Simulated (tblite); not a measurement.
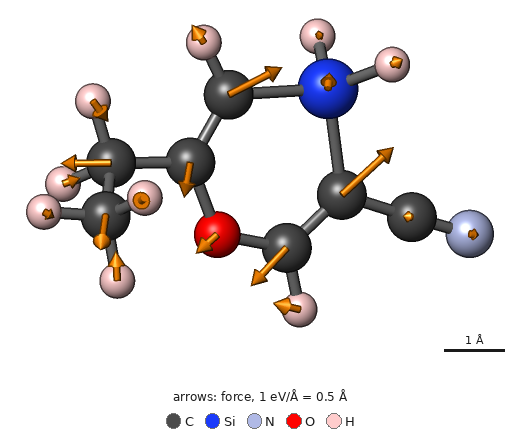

Starting geometry of C₇H₉NOSi with the computed forces as orange arrows. The picture is a ball-and-stick view, seen at a tilt.

Computed with GFN2-xTB geometry optimisation, gas phase in tblite 0.8.0. 

### What follows when this structure is relaxed?

It isn't relaxed: the largest force vector, on a C atom, is 2.43 eV/Å. The final displacements have little in common with the starting forces (cosine between the two patterns 0.17). The atom that moves furthest after the best rigid fit is an H atom (0.45 Å). Largest moves by element: H 0.45 Å, O 0.21 Å, C 0.20 Å, Si 0.12 Å, N 0.06 Å. Some distances before and after: C–C 1.304 → 1.344 Å, C–C 1.497 → 1.530 Å, C–H 1.121 → 1.090 Å, H–Si 1.441 → 1.468 Å. Bond angles that change, for instance: O–C–H 117.7° → 109.6°, C–Si–H 105.9° → 113.3°, C–C–O 116.8° → 109.9°. Among other motions, torsion angles change about C–C by about 20°. Over 133 geometry steps the energy falls by 0.481 eV.

Cost: the GFN2-xTB geometry optimisation behind this (19 atoms in its input) took 1.2 s of wall time on one thread of Arm Neoverse V1, with a peak memory of 0.18 GiB. The host was shared with other jobs, which can slow a run.
